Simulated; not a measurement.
A series of calculations on BH₃S₂O

Part 1: Relaxation

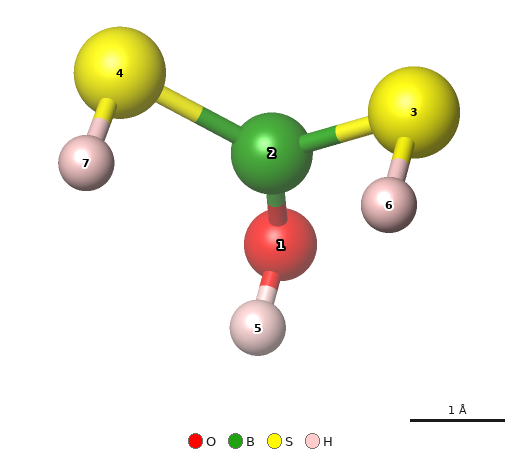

Starting structure of BH3S2O (coarse preliminary run). The picture is a ball-and-stick view, seen from a free direction.

All numbers below come from an electronic-structure code, RKS PBE-D4/def2-SVP.

The input:
```yaml
crystal:
  periodic: [false, false, false]
  atoms:
    - {symbol: O, position_ang: [-1.463600, 0.452800, 0.436900]}
    - {symbol: B, position_ang: [-0.378500, -0.381500, 0.160500]}
    - {symbol: S, position_ang: [0.828500, -0.752900, 1.515200]}
    - {symbol: S, position_ang: [-0.066500, -1.117600, -1.551900]}
    - {symbol: H, position_ang: [-1.180700, 1.398900, 0.189900]}
    - {symbol: H, position_ang: [1.660500, 0.364400, 1.174800]}
    - {symbol: H, position_ang: [0.661500, -0.032100, -1.971100]}
basis:
  gaussian: {orbitals: def2-SVP}
hamiltonian: {xc: pbe, dispersion: d4}
relax: {f_tol: 0.03, max_steps: 250}
```

Question: Where does the relaxation end?

Answer: The optimiser took 15 steps. The atom that moves furthest after the best rigid fit is H6 (1.24 Å). Largest moves by element: H 1.24 Å, S 0.98 Å, B 0.55 Å, O 0.33 Å. Near-neighbour distances that change, for instance: S3–H6 1.434 → 1.361 Å, B2–S4 1.890 → 1.835 Å, O1–H5 1.018 → 0.972 Å, O1–B2 1.396 → 1.366 Å. Bond angles that change, for instance: B2–O1–H5 106.9° → 114.4°, B2–S4–H7 93.2° → 97.5°, O1–B2–S3 118.8° → 115.2°. Among other motions, groups turn about O1–B2 by about 90°, B2–S3 by about 85°, B2–S4 by about 85°.

The structure at the end:

```xyz
7

O    -1.2597    0.7081    0.4068
B    -0.0662    0.0562    0.2796
S     0.8294   -0.2387    1.8454
S     0.6747   -0.5313   -1.2933
H    -1.7365    0.8386   -0.4302
H     1.9096   -0.8424    1.2791
H    -0.2903   -0.0585   -2.1330
```

After the run, drawn alike:

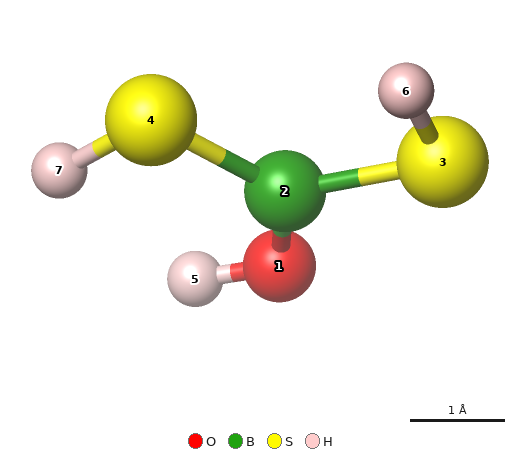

Part 2: Relaxation

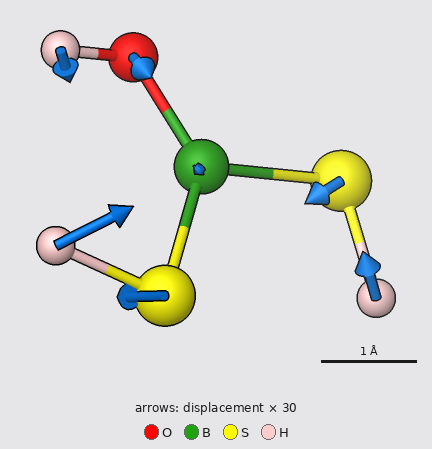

This is a relaxation of BH3S2O. The starting structure is drawn; blue arrows show the displacements, 30 times their true length. The two geometries are superimposed by the best rigid fit.

The picture is a ball-and-stick view, seen at a tilt.

The calculation used RKS PBE0-D4/def2-TZVP.

Input
```yaml
crystal:
  periodic: [false, false, false]
  atoms:
    - {symbol: O, position_ang: [-1.262065, 0.696880, 0.418535]}
    - {symbol: B, position_ang: [-0.070645, 0.043301, 0.281061]}
    - {symbol: S, position_ang: [0.796022, -0.330921, 1.846193]}
    - {symbol: S, position_ang: [0.693486, -0.475197, -1.304893]}
    - {symbol: H, position_ang: [-1.723564, 0.869840, -0.419354]}
    - {symbol: H, position_ang: [1.881979, -0.915145, 1.270483]}
    - {symbol: H, position_ang: [-0.254013, 0.043242, -2.137726]}
basis:
  gaussian: {orbitals: def2-TZVP}
hamiltonian: {xc: pbe0, dispersion: d4}
relax: {f_tol: 0.005, max_steps: 200}
```

**Describe the change and its energy.**

The energy falls by 0.022 eV in 5 geometry steps. Largest force component: 0.66 eV/Å at the start, 0.002 eV/Å at the end. The largest moves after the best rigid fit, 0.031 Å, are those of S4 and H7. By element the largest moves are H 0.031 Å, S 0.031 Å, O 0.017 Å, B 0.004 Å. Near-neighbour distances that change, for instance: S3–H6 1.361 → 1.342 Å, B2–S4 1.835 → 1.821 Å, B2–S3 1.828 → 1.814 Å, O1–H5 0.972 → 0.959 Å.

Part 3: A change

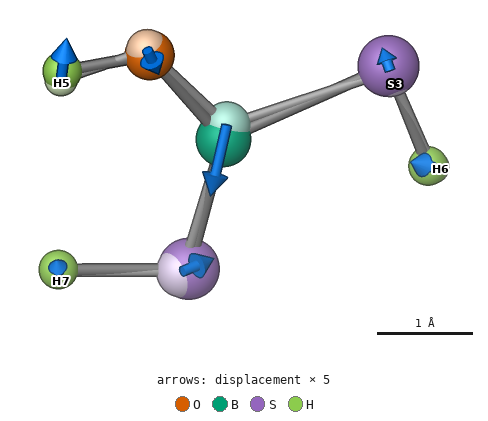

BH₃S₂O, drawn pale, and a changed version of it, drawn solid. The blue arrows show how the atoms are displaced, magnified 5 times. A ball-and-stick model, seen at a tilt.

Computed with RKS r2SCAN-D4/def2-TZVPP.

Q: What was done to the structure, and with what result?

A: All atoms are moved at random (σ = 0.09 Å) from the PBE0-D4/def2-TZVP minimum. It costs 0.623 eV. The largest force is 6 eV/Å, on the B atom. The forces point partly back along the displacements (cosine −0.66). At other levels of theory the same distortion costs 0.598 eV (RKS PBE-D4/def2-TZVPP), 0.630 eV (RKS PBE0-D4/def2-TZVPP), 0.641 eV (RKS wB97M-V/def2-TZVPP), 0.661 eV (RHF-CCSD(T), frozen core/def2-TZVPP). Some distances before and after: B–S 1.817 → 1.654 to 1.902 Å, H–S 1.343 → 1.331 to 1.436 Å, B–O 1.356 → 1.372 Å, H–O 0.959 → 0.945 Å. Bond angles that change, for instance: O–B–S 115.7° → 106.1°, B–S–H 96.4° → 89.3°.

Part 4: Distortion

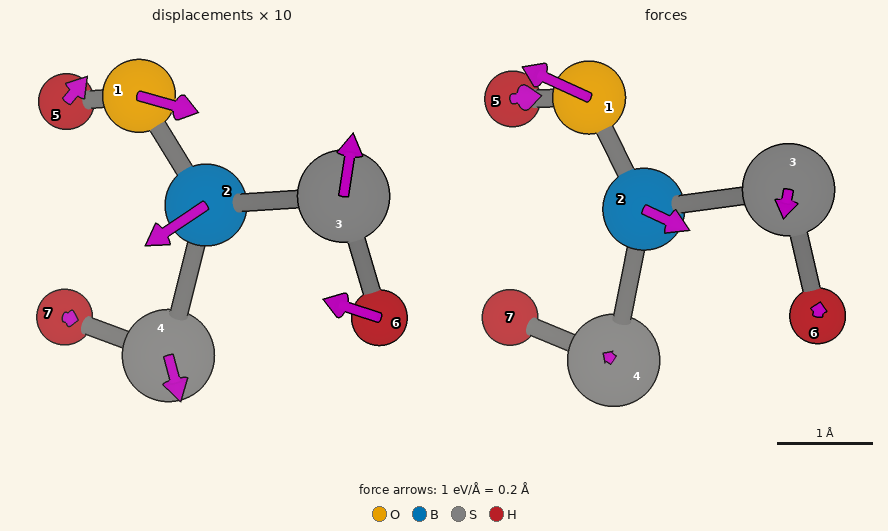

Left: BH$_{3}$S$_{2}$O, with purple arrows for the displacements applied to it. Right: the displaced structure with the computed forces. A ball-and-stick model, seen at a tilt.

All numbers below come from an electronic-structure code, RHF-CCSD(T), frozen core/def2-TZVPP.

How do the forces relate to the distortion?

All atoms are moved at random (σ = 0.06 Å) from the PBE0-D4/def2-TZVP minimum. The energy rises by 6.05 kcal/mol. The largest force is 4.4 eV/Å, on O1. The forces point partly back along the displacements (cosine −0.52). At other levels of theory the same distortion costs 5.01 kcal/mol (RKS PBE-D4/def2-TZVPP), 5.76 kcal/mol (RKS r2SCAN-D4/def2-TZVPP), 5.97 kcal/mol (RKS PBE0-D4/def2-TZVPP), 6.03 kcal/mol (RKS wB97M-V/def2-TZVPP). Among the bonded contacts that change: O1–H5 0.959 → 1.008 Å, B2–S3 1.814 → 1.862 Å, O1–B2 1.356 → 1.314 Å, S3–H6 1.342 → 1.372 Å. Bond angles that change, for instance: O1–B2–S3 115.7° → 108.2°, O1–B2–S4 125.4° → 131.3°.

Part 5: Distortion

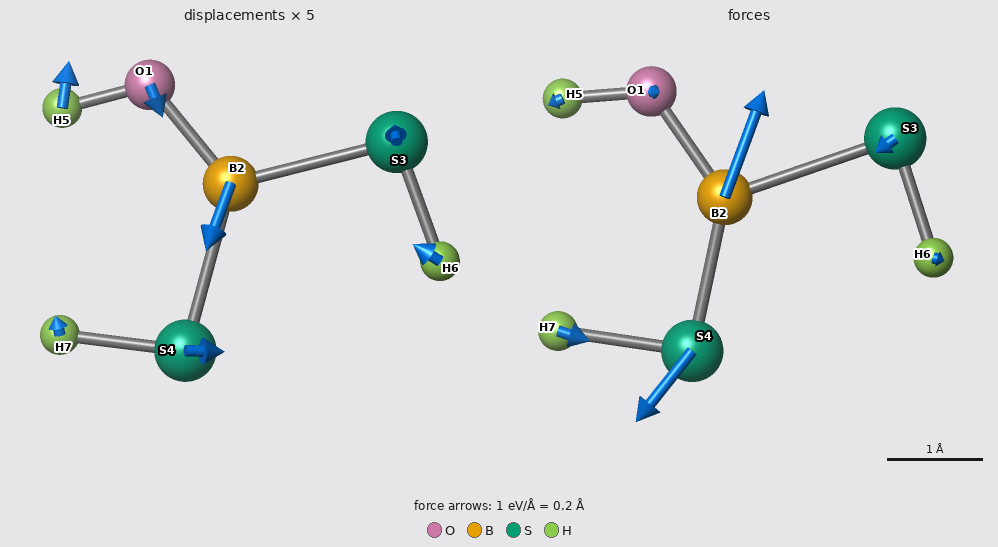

Left: BH₃S₂O, with blue arrows for the displacements applied to it. Right: the displaced structure with the computed forces. A ball-and-stick model, seen face on.

Computed with RKS r2SCAN-D4/def2-TZVPP.

Where do the forces point?

Answer. All atoms are moved at random (σ = 0.09 Å) from the PBE0-D4/def2-TZVP minimum. Energy change: +0.623 eV. The largest force is 6 eV/Å, on B2. The forces point partly back along the displacements (cosine −0.66). At other levels of theory the same distortion costs 0.598 eV (RKS PBE-D4/def2-TZVPP), 0.630 eV (RKS PBE0-D4/def2-TZVPP), 0.641 eV (RKS wB97M-V/def2-TZVPP), 0.661 eV (RHF-CCSD(T), frozen core/def2-TZVPP). Near-neighbour distances before and after: B2–S4 1.821 → 1.654 Å, S4–H7 1.344 → 1.436 Å, B2–S3 1.814 → 1.902 Å, O1–B2 1.356 → 1.372 Å. Bond angles that change, for instance: O1–B2–S3 115.7° → 106.1°, B2–S3–H6 96.4° → 89.3°.

Cost: 17 timed runs behind this (inputs of 7 atoms) needed 1.1 s to 2.3 min of wall time each (median 2.7 s), on 4 threads (processor not recorded). Among them: PBE-D4/def2-TZVPP (3 runs), 1.1 to 1.2 s each; PBE0-D4/def2-TZVPP (3 runs), 1.6 to 2.3 s each; r2SCAN-D4/def2-TZVPP (3 runs), 1.8 to 2.7 s each; wB97M-V/def2-TZVPP (3 runs), 3.6 to 4.1 s each; PBE0-D4/def2-TZVP relaxation, 12 s; CCSD(T)/def2-TZVPP (3 runs), 23 s to 2.3 min each. This isn't a like-for-like benchmark. The program was a development build.
